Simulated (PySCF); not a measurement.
# C8H20O2Si: NMR shifts at several levels of theory, part 2 of 2

PySCF 2.14.0. Atoms count from 0.

## Step 6: Nuclear shieldings: KT2/pcSseg-1

What the job is given:

```
{"job": {"kind": "nmr", "xc": "KT2", "basis": "pcSseg-1", "pop": false}, "charge": 0, "multiplicity": 1}
C      1.276902    -1.088502    -1.880952
C      1.597012    -0.342187    -0.582935
C      2.608975    -1.156141     0.236259
C      2.196047     1.033458    -0.893681
Si     0.059980    -0.195057     0.507195
O      0.553027     0.784309     1.769768
O     -0.294156    -1.714678     1.126143
C     -1.557172     0.490771    -0.244756
C     -2.477361     0.861671     0.925893
C     -2.256395    -0.555484    -1.119514
C     -1.277865     1.746851    -1.074979
H      0.595672    -0.517060    -2.531576
H      0.817157    -2.070520    -1.683795
H      2.202507    -1.266810    -2.456270
H      3.537790    -1.297306    -0.344351
H      2.869621    -0.640387     1.173299
H      2.212858    -2.149265     0.497518
H      1.535891     1.645653    -1.526177
H      2.398508     1.598881     0.028642
H      3.151630     0.914210    -1.434823
H      0.041802     0.698168     2.579429
H     -1.177322    -2.043742     0.941894
H     -2.039872     1.659549     1.545901
H     -3.450057     1.226644     0.551408
H     -2.683043    -0.002137     1.580874
H     -1.624329    -0.895405    -1.953594
H     -3.180810    -0.135016    -1.553564
H     -2.556612    -1.449121    -0.546381
H     -2.226507     2.206572    -1.405111
H     -0.693031     1.519844    -1.979637
H     -0.724667     2.503977    -0.497015
```

With the program's defaults for keys left out, this is: GIAO KT2/pcSseg-1 NMR shielding, non-relativistic, gas phase.

What it wrote:

```text
coarse grid: 24888 points
cycle   1  E = -766.6280758671  dE =  8.242e-01  |g| = 1.314e+00  |ddm| = 4.765e+00
cycle   2  E = -765.7365055023  dE =  8.916e-01  |g| = 2.408e+00  |ddm| = 4.182e+00
cycle   3  E = -766.9737420559  dE = -1.237e+00  |g| = 2.765e-01  |ddm| = 3.412e+00
cycle   4  E = -766.9886783994  dE = -1.494e-02  |g| = 1.296e-01  |ddm| = 4.255e-01
cycle   5  E = -766.9927132321  dE = -4.035e-03  |g| = 2.569e-02  |ddm| = 1.422e-01
cycle   6  E = -766.9928422294  dE = -1.290e-04  |g| = 1.097e-02  |ddm| = 3.438e-02
cycle   7  E = -766.9928692145  dE = -2.699e-05  |g| = 2.457e-03  |ddm| = 1.129e-02
cycle   8  E = -766.9928699181  dE = -7.036e-07  |g| = 1.634e-03  |ddm| = 3.827e-03
final grid: 231448 points
cycle   9  E = -767.0969492132  dE = -4.541e-04  |g| = 2.232e-02  |ddm| = 8.981e-02
cycle  10  E = -767.0968000689  dE =  1.491e-04  |g| = 3.301e-02  |ddm| = 4.719e-02
cycle  11  E = -767.0970433003  dE = -2.432e-04  |g| = 3.673e-03  |ddm| = 3.222e-02
cycle  12  E = -767.0970452778  dE = -1.978e-06  |g| = 1.496e-03  |ddm| = 4.617e-03
cycle  13  E = -767.0970457507  dE = -4.729e-07  |g| = 2.666e-04  |ddm| = 1.592e-03
cycle  14  E = -767.0970457627  dE = -1.195e-08  |g| = 1.123e-04  |ddm| = 3.748e-04
cycle  15  E = -767.0970457654  dE = -2.753e-09  |g| = 2.339e-05  |ddm| = 1.287e-04
cycle  16  E = -767.0970457655  dE = -1.112e-10  |g| = 8.212e-06  |ddm| = 3.276e-05
converged SCF energy = -767.0970457655

GIAO shielding tensors (ppm)
atom      isotropic    diamagn.    paramagn.     s11        s22        s33       span
  0 C      154.779     250.454     -95.675    138.425    145.112    180.800     42.375
  1 C      157.123     253.118     -95.995    154.317    156.837    160.215      5.898
  2 C      155.137     248.339     -93.202    136.775    143.992    184.644     47.869
  3 C      154.741     249.159     -94.418    138.228    143.281    182.714     44.486
  4 Si     363.349     886.658    -523.310    347.512    355.774    386.759     39.247
  5 O      278.269     392.455    -114.186    249.091    286.471    299.245     50.154
  6 O      282.632     393.855    -111.224    255.607    289.076    303.212     47.605
  7 C      157.585     254.983     -97.398    155.844    156.514    160.398      4.554
  8 C      154.415     250.273     -95.858    137.609    141.682    183.954     46.345
  9 C      153.039     250.458     -97.419    137.954    140.308    180.854     42.900
 10 C      154.758     250.584     -95.826    138.671    146.185    179.417     40.747
 11 H       30.010      33.663      -3.653     25.200     29.962     34.866      9.666
 12 H       29.857      32.742      -2.885     25.996     28.753     34.821      8.825
 13 H       30.445      31.340      -0.895     26.838     28.029     36.467      9.629
 14 H       30.784      30.519       0.265     27.302     28.087     36.962      9.659
 15 H       29.623      30.825      -1.202     24.859     28.644     35.365     10.506
 16 H       29.488      31.106      -1.618     24.358     29.138     34.969     10.611
 17 H       29.933      33.106      -3.174     24.749     30.232     34.816     10.067
 18 H       29.489      31.960      -2.472     25.047     28.659     34.760      9.713
 19 H       30.510      31.058      -0.548     26.892     27.917     36.720      9.828
 20 H       30.218      33.735      -3.517     22.517     25.429     42.710     20.193
 21 H       29.780      35.947      -6.167     21.008     27.362     40.969     19.961
 22 H       29.885      32.495      -2.610     25.266     28.945     35.444     10.178
 23 H       30.667      31.320      -0.653     27.366     27.978     36.658      9.292
 24 H       30.280      32.520      -2.240     25.793     29.042     36.005     10.212
 25 H       29.760      33.521      -3.761     24.638     29.926     34.716     10.078
 26 H       30.408      31.621      -1.212     27.108     27.668     36.449      9.341
 27 H       30.504      33.617      -3.113     26.416     29.282     35.814      9.399
 28 H       30.497      31.819      -1.322     26.780     28.176     36.536      9.756
 29 H       29.884      33.842      -3.958     25.125     29.712     34.816      9.691
 30 H       29.700      33.031      -3.331     25.803     28.665     34.632      8.829
```

Wall time 48 s (8 threads of Arm Neoverse V1, shared host).

In short: δ C0 28.7, C1 25.9, Si4 -2.3, O5 50.2, H20 1.18, H11 1.08 ppm (means over like atoms).

## Step 7: Shielding tensors: HF/pcSseg-1

Settings changed since step 6:

```diff
@@ -1,2 +1,2 @@
-{"job": {"kind": "nmr", "xc": "KT2", "basis": "pcSseg-1", "pop": false}, "charge": 0, "multiplicity": 1}
+{"job": {"kind": "nmr", "xc": "HF", "basis": "pcSseg-1", "pop": false}, "charge": 0, "multiplicity": 1}
 C      1.276902    -1.088502    -1.880952
```

Level: GIAO HF/pcSseg-1 NMR shielding, non-relativistic, gas phase.

What it wrote:

```text
final grid: 231448 points
cycle   1  E = -753.0794552736  dE =  1.856e+00  |g| = 8.209e-01  |ddm| = 4.555e+00
cycle   2  E = -753.2231490538  dE = -1.437e-01  |g| = 4.469e-01  |ddm| = 9.657e-01
cycle   3  E = -753.2589957624  dE = -3.585e-02  |g| = 9.821e-02  |ddm| = 3.725e-01
cycle   4  E = -753.2618280007  dE = -2.832e-03  |g| = 1.115e-02  |ddm| = 1.247e-01
cycle   5  E = -753.2618714550  dE = -4.345e-05  |g| = 2.876e-03  |ddm| = 1.819e-02
cycle   6  E = -753.2618745608  dE = -3.106e-06  |g| = 1.024e-03  |ddm| = 5.231e-03
cycle   7  E = -753.2618749493  dE = -3.886e-07  |g| = 2.655e-04  |ddm| = 1.583e-03
cycle   8  E = -753.2618749828  dE = -3.345e-08  |g| = 9.068e-05  |ddm| = 5.390e-04
cycle   9  E = -753.2618749860  dE = -3.248e-09  |g| = 2.464e-05  |ddm| = 1.761e-04
cycle  10  E = -753.2618749862  dE = -2.187e-10  |g| = 7.348e-06  |ddm| = 4.747e-05
converged SCF energy = -753.2618749862

GIAO shielding tensors (ppm)
atom      isotropic    diamagn.    paramagn.     s11        s22        s33       span
  0 C      166.047     247.650     -81.604    152.923    158.247    186.970     34.046
  1 C      178.553     249.758     -71.206    177.303    178.593    179.762      2.460
  2 C      165.896     245.739     -79.843    150.614    156.483    190.593     39.979
  3 C      166.442     246.425     -79.983    153.052    156.968    189.307     36.255
  4 Si     397.507     878.098    -480.591    369.368    385.376    437.778     68.410
  5 O      304.691     394.445     -89.755    275.795    309.396    328.880     53.084
  6 O      309.396     395.735     -86.339    286.712    308.650    332.825     46.113
  7 C      178.687     251.476     -72.789    177.552    178.415    180.094      2.542
  8 C      165.303     247.500     -82.197    151.508    154.406    189.994     38.487
  9 C      164.983     247.402     -82.419    152.223    154.716    188.011     35.788
 10 C      165.775     247.706     -81.931    153.066    158.432    185.828     32.762
 11 H       30.847      32.927      -2.081     25.691     30.474     36.375     10.685
 12 H       30.697      32.186      -1.489     26.466     29.213     36.411      9.945
 13 H       30.944      32.090      -1.146     26.496     28.242     38.094     11.598
 14 H       31.215      31.224      -0.010     26.750     28.410     38.484     11.734
 15 H       30.336      30.437      -0.101     25.170     29.054     36.783     11.612
 16 H       30.217      30.562      -0.345     24.635     29.589     36.427     11.793
 17 H       30.739      32.346      -1.606     25.086     30.732     36.399     11.312
 18 H       30.208      31.384      -1.177     25.303     29.075     36.245     10.941
 19 H       31.066      31.811      -0.745     26.617     28.232     38.349     11.731
 20 H       30.310      33.147      -2.837     21.534     24.798     44.599     23.065
 21 H       30.121      35.198      -5.078     20.379     26.837     43.146     22.767
 22 H       30.615      31.877      -1.262     25.597     29.351     36.898     11.301
 23 H       31.053      31.917      -0.864     26.706     28.251     38.202     11.496
 24 H       31.044      32.145      -1.101     26.128     29.536     37.468     11.340
 25 H       30.518      32.519      -2.001     24.870     30.402     36.281     11.411
 26 H       30.946      32.233      -1.287     26.750     28.013     38.076     11.326
 27 H       31.274      33.259      -1.984     26.760     29.682     37.382     10.622
 28 H       31.019      32.555      -1.536     26.498     28.446     38.112     11.614
 29 H       30.661      33.078      -2.417     25.545     30.139     36.299     10.754
 30 H       30.492      32.320      -1.828     26.206     29.042     36.229     10.023
```

Run time: 38 s. Hardware: 8 threads of Arm Neoverse V1, shared host.

Key values: δ C0 25.1, C1 12.2, Si4 -4.1, O5 26.3, H20 1.47, H11 0.91 ppm (means over like atoms).

## Step 8: Run by run: NMR shifts

Shifts (ppm), means over like atoms, with basis size and wall time:

```tsv
run	C0	C1	H20	H11	Si4	O5	functions	time
PBE0/pcSseg-1	27.7	20.9	1.22	1.01	-1.5	44.4	294	68 s
PBE/pcSseg-1	28.9	24.6	1.15	1.06	-2.3	52.6	294	48 s
wB97X-D/pcSseg-1	27.7	19.9	1.24	1.00	1.2	41.4	294	83 s
KT2/pcSseg-1	28.7	25.9	1.18	1.08	-2.3	50.2	294	48 s
HF/pcSseg-1	25.1	12.2	1.47	0.91	-4.1	26.3	294	38 s
```

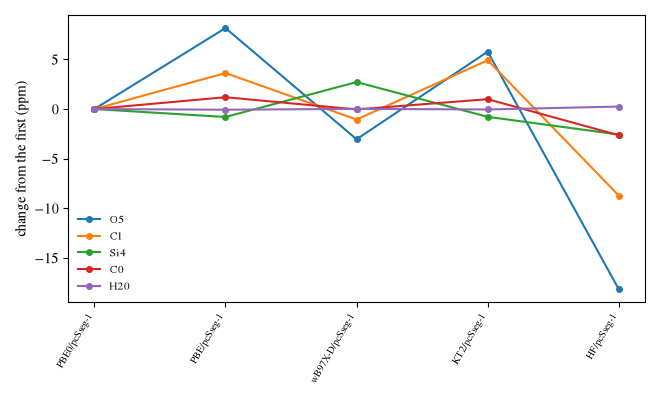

How five of the tabulated atoms move from run to run.

## Step 9: Results

The summary covers parts 1 to 2.

| quantity | value |
| --- | --- |
| point group | C1 |
| rotational constants (main isotopes) | 1.27, 0.75, 0.70 GHz |
| 13C shifts against TMS (PBE0/pcSseg-1, means over atoms taken as alike) | 27.7, 20.9 ppm |
| 1H shifts against TMS (PBE0/pcSseg-1, means over atoms taken as alike) | 1.22, 1.01 ppm |
| 29Si shifts against TMS (PBE0/pcSseg-1) | -1.5 ppm |
| 17O shifts against H2O (PBE0/pcSseg-1, means over atoms taken as alike) | 44.4 ppm |
| range of the shift of O5 | 26.3 to 52.6 ppm |

**Reading.** Single values in the summary come from the first run of each kind that ended normally (PBE0/pcSseg-1), which need not be the best level. The optimisation took 16 steps and gained 0.170 eV; among the close pairs (by a distance rule), Si4–O5 changed most, from 1.629 to 1.672 Å. In ppm, O5 (with its like atoms) moves most: its shift spreads over 26.3 ppm, from 26.3 (HF/pcSseg-1) to 52.6 (PBE/pcSseg-1).
